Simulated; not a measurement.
C$_{2}$H$_{7}$BO: molecular dynamics (part 1 of 4)

- system: C$_{2}$H$_{7}$BO
- method: RKS PBE0-D4/def2-SVP

It belongs to a series of runs on one base structure; here: dynamics from the highest image of the converged band.

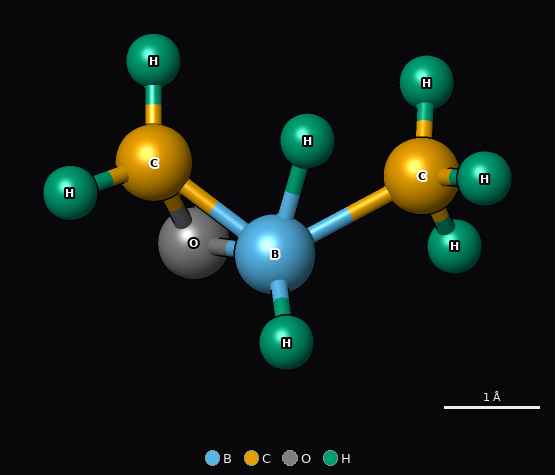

Fig. 1: The structure as given in the input (ball-and-stick view, seen at a tilt). Bond lengths as drawn: B–C 1.60 to 1.77 Å, B–H 1.20 to 1.29 Å, B–O 1.42 Å, C–H 1.10 Å and C–O 1.40 Å.

### Input
```yaml
crystal:
  periodic: [false, false, false]
  atoms:
    - { symbol: B, position_ang: [-0.478537, 0.054071, 0.538742] }
    - { symbol: C, position_ang: [1.261433, -0.242753, 0.457018] }
    - { symbol: O, position_ang: [-1.235907, -0.949583, -0.115848] }
    - { symbol: C, position_ang: [-1.181067, 0.214412, -0.893946] }
    - { symbol: H, position_ang: [0.38124, 0.484154, -0.316504] }
    - { symbol: H, position_ang: [-0.759068, 0.678561, 1.528664] }
    - { symbol: H, position_ang: [1.874519, 0.546798, 0.907935] }
    - { symbol: H, position_ang: [1.730752, -0.620491, -0.464183] }
    - { symbol: H, position_ang: [1.20019, -1.093615, 1.150829] }
    - { symbol: H, position_ang: [-0.710203, 0.087373, -1.881665] }
    - { symbol: H, position_ang: [-2.083354, 0.841073, -0.911242] }
basis:
  gaussian: { orbitals: def2-SVP }
hamiltonian:
  xc: pbe0
  dispersion: d4
md:
  timestep: 0.5
  n_steps: 200
  ensemble: nve
  temperature: 100.0
  initial_velocities: maxwell_boltzmann
  seed: 3101
```

Launch command:
```bash
dft run input.yaml --threads 2 --pin off --max-ram 3072MiB --backend cpu --events-out ev --progress --plain --runs-dir out
```

### Output
```
Engine: dft, aarch64-unknown-linux-gnu
Functional definition: PBE0
  parameter a = 0.25
  parameter kappa = 0.804
  parameter beta = 0.06672455060314922
  exchange = (1 - a)*pbe_x(kappa = kappa, mu = beta*pi^2/3) + a*exact_x
  correlation = pbe_c(beta = beta)
1018 factors; integrals over basis functions are off by at most 3.6e-4 eV
mean field evaluation 1: about -4895.0830 eV, gradient 4.7e1 eV
mean field evaluation 2: about -4892.8601 eV, gradient 5.9e1 eV
mean field evaluation 4: about -4900.1911 eV, gradient 1.8e0 eV
mean field evaluation 8: about -4900.1992 eV, gradient 1.1e-1 eV
mean field -4900.19922859 eV, -180.0790001764 hartree, gradient 6.4e-5 eV, S^2 0.000000; 0 other end points of the search recorded, 0 dependent functions left out
the calculation of the forces begins
reference -4900.19925315 eV, -180.0790010788 hartree; 16, 16 occupied and 75, 75 virtual orbitals, 1018 factors
md step     0: t =     0.00 fs  T =   100.0 K  F+E_penalty+E_count = -4900.33268072 eV  E_kin = 0.116334 eV  conserved = -4900.21634672 eV  (24 SCF iters)
these checks for a lower state are left out or cut short: starts, cluster_reference, orbital_swaps, neighbouring_geometries, increment
1018 factors; integrals over basis functions are off by at most 3.7e-4 eV
mean field evaluation 16: about -4900.1944 eV, gradient 5.2e-1 eV
mean field -4900.19672171 eV, -180.0789080502 hartree, gradient 3.5e-5 eV, S^2 0.000000; 0 other end points of the search recorded, 0 dependent functions left out
the calculation of the forces begins
reference -4900.19674627 eV, -180.0789089527 hartree; 16, 16 occupied and 75, 75 virtual orbitals, 1018 factors
md step     1: t =     0.50 fs  T =    97.9 K  F+E_penalty+E_count = -4900.33015538 eV  E_kin = 0.113849 eV  conserved = -4900.21630629 eV  (25 SCF iters)
[... from here on the SCF iterations and repeated set-up lines of each step are left out, up to the last step ...]
md step     2: t =     1.00 fs  T =    91.8 K  F+E_penalty+E_count = -4900.32301528 eV  E_kin = 0.106808 eV  conserved = -4900.21620700 eV  (25 SCF iters)
md step     3: t =     1.50 fs  T =    83.1 K  F+E_penalty+E_count = -4900.31280076 eV  E_kin = 0.096721 eV  conserved = -4900.21607927 eV  (25 SCF iters)
md step     4: t =     2.00 fs  T =    73.5 K  F+E_penalty+E_count = -4900.30151320 eV  E_kin = 0.085557 eV  conserved = -4900.21595641 eV  (25 SCF iters)
md step     5: t =     2.50 fs  T =    64.7 K  F+E_penalty+E_count = -4900.29108964 eV  E_kin = 0.075224 eV  conserved = -4900.21586586 eV  (22 SCF iters)
md step     6: t =     3.00 fs  T =    57.7 K  F+E_penalty+E_count = -4900.28296339 eV  E_kin = 0.067139 eV  conserved = -4900.21582429 eV  (23 SCF iters)
md step     7: t =     3.50 fs  T =    53.3 K  F+E_penalty+E_count = -4900.27779532 eV  E_kin = 0.061960 eV  conserved = -4900.21583537 eV  (22 SCF iters)
md step     8: t =     4.00 fs  T =    51.2 K  F+E_penalty+E_count = -4900.27541463 eV  E_kin = 0.059525 eV  conserved = -4900.21588986 eV  (22 SCF iters)
md step     9: t =     4.50 fs  T =    50.7 K  F+E_penalty+E_count = -4900.27496857 eV  E_kin = 0.059001 eV  conserved = -4900.21596733 eV  (23 SCF iters)
md step    10: t =     5.00 fs  T =    50.9 K  F+E_penalty+E_count = -4900.27524958 eV  E_kin = 0.059209 eV  conserved = -4900.21604042 eV  (25 SCF iters)
md step    11: t =     5.50 fs  T =    50.8 K  F+E_penalty+E_count = -4900.27513038 eV  E_kin = 0.059049 eV  conserved = -4900.21608133 eV  (25 SCF iters)
md step    12: t =     6.00 fs  T =    49.8 K  F+E_penalty+E_count = -4900.27399995 eV  E_kin = 0.057929 eV  conserved = -4900.21607050 eV  (25 SCF iters)
md step    13: t =     6.50 fs  T =    48.2 K  F+E_penalty+E_count = -4900.27206150 eV  E_kin = 0.056056 eV  conserved = -4900.21600552 eV  (25 SCF iters)
md step    14: t =     7.00 fs  T =    46.8 K  F+E_penalty+E_count = -4900.27035731 eV  E_kin = 0.054452 eV  conserved = -4900.21590580 eV  (25 SCF iters)
md step    15: t =     7.50 fs  T =    47.0 K  F+E_penalty+E_count = -4900.27045564 eV  E_kin = 0.054647 eV  conserved = -4900.21580860 eV  (25 SCF iters)
md step    16: t =     8.00 fs  T =    50.0 K  F+E_penalty+E_count = -4900.27387114 eV  E_kin = 0.058117 eV  conserved = -4900.21575429 eV  (25 SCF iters)
md step    17: t =     8.50 fs  T =    56.5 K  F+E_penalty+E_count = -4900.28144411 eV  E_kin = 0.065677 eV  conserved = -4900.21576737 eV  (25 SCF iters)
md step    18: t =     9.00 fs  T =    66.3 K  F+E_penalty+E_count = -4900.29296780 eV  E_kin = 0.077125 eV  conserved = -4900.21584326 eV  (25 SCF iters)
md step    19: t =     9.50 fs  T =    78.5 K  F+E_penalty+E_count = -4900.30726011 eV  E_kin = 0.091311 eV  conserved = -4900.21594951 eV  (25 SCF iters)
md step    20: t =    10.00 fs  T =    91.6 K  F+E_penalty+E_count = -4900.32265842 eV  E_kin = 0.106616 eV  conserved = -4900.21604217 eV  (25 SCF iters)
md step    21: t =    10.50 fs  T =   104.5 K  F+E_penalty+E_count = -4900.33770321 eV  E_kin = 0.121619 eV  conserved = -4900.21608379 eV  (25 SCF iters)
md step    22: t =    11.00 fs  T =   116.6 K  F+E_penalty+E_count = -4900.35171911 eV  E_kin = 0.135661 eV  conserved = -4900.21605781 eV  (25 SCF iters)
md step    23: t =    11.50 fs  T =   128.2 K  F+E_penalty+E_count = -4900.36508694 eV  E_kin = 0.149117 eV  conserved = -4900.21596960 eV  (26 SCF iters)
md step    24: t =    12.00 fs  T =   140.4 K  F+E_penalty+E_count = -4900.37917581 eV  E_kin = 0.163336 eV  conserved = -4900.21583960 eV  (25 SCF iters)
md step    25: t =    12.50 fs  T =   155.0 K  F+E_penalty+E_count = -4900.39603539 eV  E_kin = 0.180342 eV  conserved = -4900.21569347 eV  (25 SCF iters)
md step    26: t =    13.00 fs  T =   174.0 K  F+E_penalty+E_count = -4900.41799791 eV  E_kin = 0.202444 eV  conserved = -4900.21555441 eV  (24 SCF iters)
md step    27: t =    13.50 fs  T =   199.3 K  F+E_penalty+E_count = -4900.44731566 eV  E_kin = 0.231877 eV  conserved = -4900.21543887 eV  (24 SCF iters)
md step    28: t =    14.00 fs  T =   232.6 K  F+E_penalty+E_count = -4900.48590498 eV  E_kin = 0.270550 eV  conserved = -4900.21535541 eV  (24 SCF iters)
md step    29: t =    14.50 fs  T =   275.0 K  F+E_penalty+E_count = -4900.53521731 eV  E_kin = 0.319911 eV  conserved = -4900.21530590 eV  (24 SCF iters, 3 dispersion substeps)
md step    30: t =    15.00 fs  T =   327.4 K  F+E_penalty+E_count = -4900.59621467 eV  E_kin = 0.380923 eV  conserved = -4900.21529176 eV  (24 SCF iters, 3 dispersion substeps)
md step    31: t =    15.50 fs  T =   390.3 K  F+E_penalty+E_count = -4900.66939928 eV  E_kin = 0.454083 eV  conserved = -4900.21531627 eV  (24 SCF iters, 3 dispersion substeps)
md step    32: t =    16.00 fs  T =   463.7 K  F+E_penalty+E_count = -4900.75481037 eV  E_kin = 0.539417 eV  conserved = -4900.21539307 eV  (24 SCF iters, 3 dispersion substeps)
md step    33: t =    16.50 fs  T =   547.0 K  F+E_penalty+E_count = -4900.85186896 eV  E_kin = 0.636315 eV  conserved = -4900.21555437 eV  (24 SCF iters, 3 dispersion substeps)
md step    34: t =    17.00 fs  T =   638.8 K  F+E_penalty+E_count = -4900.95894344 eV  E_kin = 0.743086 eV  conserved = -4900.21585712 eV  (24 SCF iters, 3 dispersion substeps)
md step    35: t =    17.50 fs  T =   736.0 K  F+E_penalty+E_count = -4901.07255949 eV  E_kin = 0.856185 eV  conserved = -4900.21637489 eV  (24 SCF iters, 3 dispersion substeps)
md step    36: t =    18.00 fs  T =   833.1 K  F+E_penalty+E_count = -4901.18638011 eV  E_kin = 0.969217 eV  conserved = -4900.21716334 eV  (24 SCF iters, 3 dispersion substeps)
md step    37: t =    18.50 fs  T =   921.7 K  F+E_penalty+E_count = -4901.29047608 eV  E_kin = 1.072286 eV  conserved = -4900.21818994 eV  (24 SCF iters, 3 dispersion substeps)
md step    38: t =    19.00 fs  T =   990.8 K  F+E_penalty+E_count = -4901.37191728 eV  E_kin = 1.152679 eV  conserved = -4900.21923872 eV  (24 SCF iters, 3 dispersion substeps)
md step    39: t =    19.50 fs  T =  1030.0 K  F+E_penalty+E_count = -4901.41803724 eV  E_kin = 1.198189 eV  conserved = -4900.21984825 eV  (24 SCF iters, 3 dispersion substeps)
md step    40: t =    20.00 fs  T =  1034.6 K  F+E_penalty+E_count = -4901.42300628 eV  E_kin = 1.203536 eV  conserved = -4900.21947010 eV  (25 SCF iters, 3 dispersion substeps)
md step    41: t =    20.50 fs  T =  1012.0 K  F+E_penalty+E_count = -4901.39521658 eV  E_kin = 1.177259 eV  conserved = -4900.21795789 eV  (24 SCF iters, 3 dispersion substeps)
md step    42: t =    21.00 fs  T =   982.1 K  F+E_penalty+E_count = -4901.35857429 eV  E_kin = 1.142515 eV  conserved = -4900.21605931 eV  (24 SCF iters, 3 dispersion substeps)
md step    43: t =    21.50 fs  T =   967.8 K  F+E_penalty+E_count = -4901.34101483 eV  E_kin = 1.125921 eV  conserved = -4900.21509343 eV  (23 SCF iters, 3 dispersion substeps)
md step    44: t =    22.00 fs  T =   980.5 K  F+E_penalty+E_count = -4901.35632484 eV  E_kin = 1.140600 eV  conserved = -4900.21572436 eV  (24 SCF iters, 3 dispersion substeps)
md step    45: t =    22.50 fs  T =  1013.0 K  F+E_penalty+E_count = -4901.39573382 eV  E_kin = 1.178438 eV  conserved = -4900.21729582 eV  (24 SCF iters, 3 dispersion substeps)
md step    46: t =    23.00 fs  T =  1046.8 K  F+E_penalty+E_count = -4901.43638395 eV  E_kin = 1.217772 eV  conserved = -4900.21861231 eV  (24 SCF iters, 3 dispersion substeps)
md step    47: t =    23.50 fs  T =  1064.9 K  F+E_penalty+E_count = -4901.45793959 eV  E_kin = 1.238894 eV  conserved = -4900.21904569 eV  (24 SCF iters, 3 dispersion substeps)
md step    48: t =    24.00 fs  T =  1060.4 K  F+E_penalty+E_count = -4901.45231744 eV  E_kin = 1.233610 eV  conserved = -4900.21870782 eV  (24 SCF iters, 3 dispersion substeps)
md step    49: t =    24.50 fs  T =  1035.8 K  F+E_penalty+E_count = -4901.42298907 eV  E_kin = 1.204985 eV  conserved = -4900.21800424 eV  (24 SCF iters, 3 dispersion substeps)
md step    50: t =    25.00 fs  T =   999.0 K  F+E_penalty+E_count = -4901.37949483 eV  E_kin = 1.162228 eV  conserved = -4900.21726652 eV  (24 SCF iters, 3 dispersion substeps)
md step    51: t =    25.50 fs  T =   959.2 K  F+E_penalty+E_count = -4901.33251719 eV  E_kin = 1.115863 eV  conserved = -4900.21665380 eV  (24 SCF iters, 3 dispersion substeps)
md step    52: t =    26.00 fs  T =   924.1 K  F+E_penalty+E_count = -4901.29128334 eV  E_kin = 1.075085 eV  conserved = -4900.21619791 eV  (24 SCF iters, 3 dispersion substeps)
md step    53: t =    26.50 fs  T =   900.0 K  F+E_penalty+E_count = -4901.26286184 eV  E_kin = 1.046991 eV  conserved = -4900.21587078 eV  (24 SCF iters, 3 dispersion substeps)
md step    54: t =    27.00 fs  T =   891.2 K  F+E_penalty+E_count = -4901.25241183 eV  E_kin = 1.036775 eV  conserved = -4900.21563692 eV  (24 SCF iters, 3 dispersion substeps)
md step    55: t =    27.50 fs  T =   901.0 K  F+E_penalty+E_count = -4901.26362746 eV  E_kin = 1.048146 eV  conserved = -4900.21548142 eV  (24 SCF iters, 3 dispersion substeps)
md step    56: t =    28.00 fs  T =   931.4 K  F+E_penalty+E_count = -4901.29891104 eV  E_kin = 1.083484 eV  conserved = -4900.21542663 eV  (24 SCF iters, 3 dispersion substeps)
md step    57: t =    28.50 fs  T =   982.9 K  F+E_penalty+E_count = -4901.35900698 eV  E_kin = 1.143469 eV  conserved = -4900.21553756 eV  (24 SCF iters, 3 dispersion substeps)
md step    58: t =    29.00 fs  T =  1054.0 K  F+E_penalty+E_count = -4901.44203350 eV  E_kin = 1.226125 eV  conserved = -4900.21590838 eV  (24 SCF iters, 3 dispersion substeps)
md step    59: t =    29.50 fs  T =  1139.4 K  F+E_penalty+E_count = -4901.54211500 eV  E_kin = 1.325478 eV  conserved = -4900.21663678 eV  (24 SCF iters, 3 dispersion substeps)
md step    60: t =    30.00 fs  T =  1229.5 K  F+E_penalty+E_count = -4901.64807816 eV  E_kin = 1.430305 eV  conserved = -4900.21777306 eV  (24 SCF iters, 3 dispersion substeps)
md step    61: t =    30.50 fs  T =  1309.8 K  F+E_penalty+E_count = -4901.74301750 eV  E_kin = 1.523781 eV  conserved = -4900.21923630 eV  (25 SCF iters, 3 dispersion substeps)
md step    62: t =    31.00 fs  T =  1362.7 K  F+E_penalty+E_count = -4901.80600303 eV  E_kin = 1.585309 eV  conserved = -4900.22069436 eV  (24 SCF iters, 3 dispersion substeps)
md step    63: t =    31.50 fs  T =  1372.0 K  F+E_penalty+E_count = -4901.81762440 eV  E_kin = 1.596155 eV  conserved = -4900.22146976 eV  (24 SCF iters, 3 dispersion substeps)
md step    64: t =    32.00 fs  T =  1332.0 K  F+E_penalty+E_count = -4901.77031439 eV  E_kin = 1.549597 eV  conserved = -4900.22071721 eV  (23 SCF iters, 3 dispersion substeps)
md step    65: t =    32.50 fs  T =  1256.6 K  F+E_penalty+E_count = -4901.68006931 eV  E_kin = 1.461894 eV  conserved = -4900.21817508 eV  (24 SCF iters, 3 dispersion substeps)
md step    66: t =    33.00 fs  T =  1180.4 K  F+E_penalty+E_count = -4901.58834581 eV  E_kin = 1.373233 eV  conserved = -4900.21511232 eV  (25 SCF iters, 3 dispersion substeps)
md step    67: t =    33.50 fs  T =  1141.7 K  F+E_penalty+E_count = -4901.54202397 eV  E_kin = 1.328165 eV  conserved = -4900.21385921 eV  (24 SCF iters, 3 dispersion substeps)
md step    68: t =    34.00 fs  T =  1155.8 K  F+E_penalty+E_count = -4901.55998141 eV  E_kin = 1.344557 eV  conserved = -4900.21542472 eV  (24 SCF iters, 3 dispersion substeps)
md step    69: t =    34.50 fs  T =  1204.0 K  F+E_penalty+E_count = -4901.61897912 eV  E_kin = 1.400696 eV  conserved = -4900.21828357 eV  (24 SCF iters, 3 dispersion substeps)
md step    70: t =    35.00 fs  T =  1250.4 K  F+E_penalty+E_count = -4901.67490113 eV  E_kin = 1.454647 eV  conserved = -4900.22025441 eV  (25 SCF iters, 3 dispersion substeps)
md step    71: t =    35.50 fs  T =  1267.1 K  F+E_penalty+E_count = -4901.69458464 eV  E_kin = 1.474059 eV  conserved = -4900.22052531 eV  (24 SCF iters, 3 dispersion substeps)
md step    72: t =    36.00 fs  T =  1246.5 K  F+E_penalty+E_count = -4901.66963298 eV  E_kin = 1.450055 eV  conserved = -4900.21957765 eV  (24 SCF iters, 3 dispersion substeps)
md step    73: t =    36.50 fs  T =  1197.3 K  F+E_penalty+E_count = -4901.61102733 eV  E_kin = 1.392825 eV  conserved = -4900.21820204 eV  (25 SCF iters, 3 dispersion substeps)
md step    74: t =    37.00 fs  T =  1135.4 K  F+E_penalty+E_count = -4901.53780880 eV  E_kin = 1.320880 eV  conserved = -4900.21692837 eV  (24 SCF iters, 3 dispersion substeps)
md step    75: t =    37.50 fs  T =  1076.9 K  F+E_penalty+E_count = -4901.46872458 eV  E_kin = 1.252753 eV  conserved = -4900.21597159 eV  (25 SCF iters, 3 dispersion substeps)
md step    76: t =    38.00 fs  T =  1034.1 K  F+E_penalty+E_count = -4901.41839003 eV  E_kin = 1.203030 eV  conserved = -4900.21536045 eV  (25 SCF iters, 3 dispersion substeps)
md step    77: t =    38.50 fs  T =  1015.5 K  F+E_penalty+E_count = -4901.39639330 eV  E_kin = 1.181340 eV  conserved = -4900.21505326 eV  (24 SCF iters, 3 dispersion substeps)
md step    78: t =    39.00 fs  T =  1025.2 K  F+E_penalty+E_count = -4901.40765270 eV  E_kin = 1.192648 eV  conserved = -4900.21500501 eV  (24 SCF iters, 3 dispersion substeps)
md step    79: t =    39.50 fs  T =  1064.0 K  F+E_penalty+E_count = -4901.45296781 eV  E_kin = 1.237770 eV  conserved = -4900.21519798 eV  (25 SCF iters, 3 dispersion substeps)
md step    80: t =    40.00 fs  T =  1129.2 K  F+E_penalty+E_count = -4901.52924935 eV  E_kin = 1.313605 eV  conserved = -4900.21564473 eV  (24 SCF iters, 3 dispersion substeps)
md step    81: t =    40.50 fs  T =  1214.6 K  F+E_penalty+E_count = -4901.62934738 eV  E_kin = 1.412980 eV  conserved = -4900.21636721 eV  (25 SCF iters, 3 dispersion substeps)
md step    82: t =    41.00 fs  T =  1310.4 K  F+E_penalty+E_count = -4901.74179824 eV  E_kin = 1.524445 eV  conserved = -4900.21735343 eV  (27 SCF iters, 3 dispersion substeps)
md step    83: t =    41.50 fs  T =  1403.4 K  F+E_penalty+E_count = -4901.85114694 eV  E_kin = 1.632645 eV  conserved = -4900.21850240 eV  (24 SCF iters, 3 dispersion substeps)
md step    84: t =    42.00 fs  T =  1478.6 K  F+E_penalty+E_count = -4901.93967817 eV  E_kin = 1.720112 eV  conserved = -4900.21956568 eV  (25 SCF iters, 3 dispersion substeps)
md step    85: t =    42.50 fs  T =  1522.5 K  F+E_penalty+E_count = -4901.99133443 eV  E_kin = 1.771196 eV  conserved = -4900.22013868 eV  (25 SCF iters, 3 dispersion substeps)
md step    86: t =    43.00 fs  T =  1528.3 K  F+E_penalty+E_count = -4901.99776210 eV  E_kin = 1.777960 eV  conserved = -4900.21980192 eV  (27 SCF iters, 3 dispersion substeps)
md step    87: t =    43.50 fs  T =  1500.6 K  F+E_penalty+E_count = -4901.96419662 eV  E_kin = 1.745719 eV  conserved = -4900.21847761 eV  (27 SCF iters, 3 dispersion substeps)
md step    88: t =    44.00 fs  T =  1455.6 K  F+E_penalty+E_count = -4901.91011274 eV  E_kin = 1.693352 eV  conserved = -4900.21676039 eV  (27 SCF iters, 3 dispersion substeps)
md step    89: t =    44.50 fs  T =  1413.8 K  F+E_penalty+E_count = -4901.86041729 eV  E_kin = 1.644736 eV  conserved = -4900.21568174 eV  (28 SCF iters, 3 dispersion substeps)
md step    90: t =    45.00 fs  T =  1388.3 K  F+E_penalty+E_count = -4901.83090830 eV  E_kin = 1.615073 eV  conserved = -4900.21583507 eV  (28 SCF iters, 3 dispersion substeps)
md step    91: t =    45.50 fs  T =  1378.0 K  F+E_penalty+E_count = -4901.81988822 eV  E_kin = 1.603058 eV  conserved = -4900.21683020 eV  (28 SCF iters, 3 dispersion substeps)
md step    92: t =    46.00 fs  T =  1371.4 K  F+E_penalty+E_count = -4901.81324119 eV  E_kin = 1.595450 eV  conserved = -4900.21779168 eV  (28 SCF iters, 3 dispersion substeps)
md step    93: t =    46.50 fs  T =  1356.8 K  F+E_penalty+E_count = -4901.79661670 eV  E_kin = 1.578448 eV  conserved = -4900.21816917 eV  (28 SCF iters, 3 dispersion substeps)
md step    94: t =    47.00 fs  T =  1328.7 K  F+E_penalty+E_count = -4901.76367940 eV  E_kin = 1.545714 eV  conserved = -4900.21796562 eV  (27 SCF iters, 3 dispersion substeps)
md step    95: t =    47.50 fs  T =  1288.8 K  F+E_penalty+E_count = -4901.71671422 eV  E_kin = 1.499262 eV  conserved = -4900.21745242 eV  (27 SCF iters, 3 dispersion substeps)
md step    96: t =    48.00 fs  T =  1243.1 K  F+E_penalty+E_count = -4901.66302595 eV  E_kin = 1.446143 eV  conserved = -4900.21688255 eV  (27 SCF iters, 3 dispersion substeps)
md step    97: t =    48.50 fs  T =  1199.0 K  F+E_penalty+E_count = -4901.61123624 eV  E_kin = 1.394849 eV  conserved = -4900.21638682 eV  (27 SCF iters, 3 dispersion substeps)
md step    98: t =    49.00 fs  T =  1163.2 K  F+E_penalty+E_count = -4901.56917428 eV  E_kin = 1.353176 eV  conserved = -4900.21599850 eV  (28 SCF iters, 3 dispersion substeps)
md step    99: t =    49.50 fs  T =  1141.1 K  F+E_penalty+E_count = -4901.54318366 eV  E_kin = 1.327474 eV  conserved = -4900.21570999 eV  (27 SCF iters, 3 dispersion substeps)
md step   100: t =    50.00 fs  T =  1136.9 K  F+E_penalty+E_count = -4901.53808238 eV  E_kin = 1.322564 eV  conserved = -4900.21551884 eV  (27 SCF iters, 3 dispersion substeps)
md step   101: t =    50.50 fs  T =  1153.3 K  F+E_penalty+E_count = -4901.55709602 eV  E_kin = 1.341643 eV  conserved = -4900.21545347 eV  (27 SCF iters, 3 dispersion substeps)
md step   102: t =    51.00 fs  T =  1191.2 K  F+E_penalty+E_count = -4901.60137040 eV  E_kin = 1.385793 eV  conserved = -4900.21557697 eV  (27 SCF iters, 3 dispersion substeps)
```

Timing: the PBE0-D4/def2-SVP dynamics run behind this (11 atoms in its input) took 5 min (wall time) on 2 threads of Arm Neoverse V2, with a peak memory of 0.17 GiB. The host was shared with other jobs. The program was a development build.
